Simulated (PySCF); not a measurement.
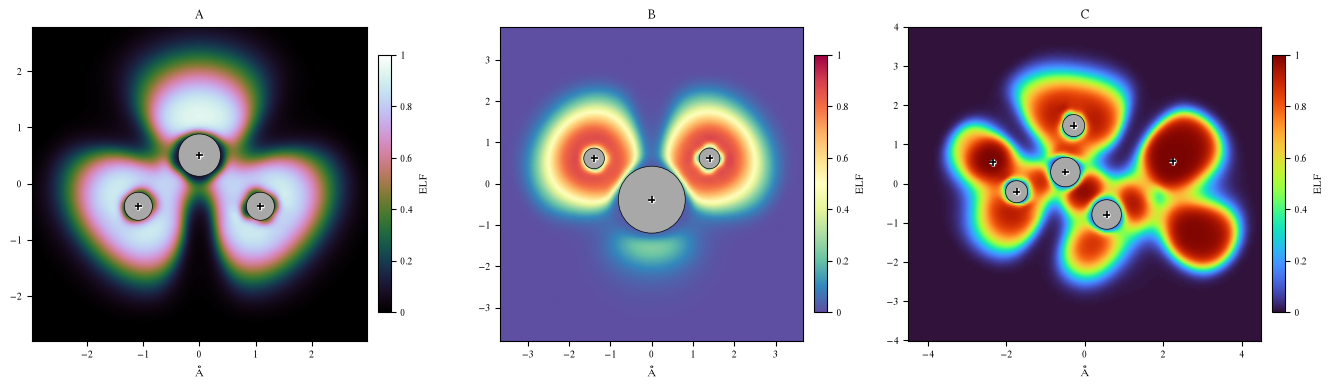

The electron localisation function of 3 systems, each on a plane through atoms (crosses mark nuclei in the plane; grey discs cover the cores).

These are results of DFT single point, gas phase, functional wB97X in PySCF 2.14.0, density-fitted response routines, not measurements.

System 1: CF3 (SMILES F[C-](F)F) (charge −1), the plane of atoms F1, C2 and F3. Geometry: PBE0-D3(BJ)/ma-def2-SVP.

```xyz
4

F    -0.2263    1.2380   -0.1760
C     0.0279    0.0034    0.4721
F    -0.9477   -0.8112   -0.1562
F     1.1870   -0.4111   -0.2313
```

System 2: C4H8O2 (isobutyric acid), the plane of atoms O5, C4 and O6. Geometry: PBE0-D3(BJ)/ma-def2-SVP.

```
atom    x (Å)    y (Å)    z (Å)
   C  -0.4562   1.4670   0.2624
   C  -0.2299   0.1404  -0.4452
   C  -0.9840  -1.0115   0.2279
   C   1.2412  -0.2025  -0.4970
   O   2.0861   0.2093   0.2562
   O   1.5252  -1.0713  -1.4817
   H  -1.5298   1.7045   0.2895
   H  -0.0827   1.4257   1.2959
   H   0.0656   2.2908  -0.2452
   H  -0.5743   0.2068  -1.4908
   H  -0.8264  -1.9627  -0.3003
   H  -2.0635  -0.8008   0.2376
   H  -0.6548  -1.1344   1.2715
   H   2.4727  -1.2665  -1.4264
```

System 3: AlClF2H (charge −1), the plane of atoms F1, Al2 and F3. Geometry: PBE0-D3(BJ)/ma-def2-SVP.

| atom | x (Å) | y (Å) | z (Å) |
| --- | --- | --- | --- |
| F | -0.8856 | -1.3154 | 0.2016 |
| Al | 0.0392 | -0.1242 | -0.6225 |
| F | -0.8405 | 1.3516 | -0.6365 |
| Cl | 1.8826 | 0.2203 | 0.5552 |
| H | 0.4181 | -0.5969 | -2.1075 |

Question: Match each panel to its system.

Answer: Panel A is system 1, CF3: the plane holds F and C. C–F (1.42 Å): the ELF peaks at about 0.80 between the atoms: a shared but strongly polarised pair. Panel B is system 3, AlClF2H: the plane holds F and Al. Al–F (1.72 Å): the ELF peaks at about 0.85 in the valence shell of F, 0.5 Å from its nucleus, and is about 0.40 at the midpoint. Panel C is system 2, C4H8O2: the plane holds C, O and H. C–O (1.20 Å): the ELF peaks at about 0.85 between the atoms: a multiple bond.

Timing: 3 timed runs behind this (inputs of 4 to 14 atoms) took 3.2 to 21 s of wall time each, on one thread of Arm Neoverse V1. The hosts were shared with other jobs, which can slow a run.
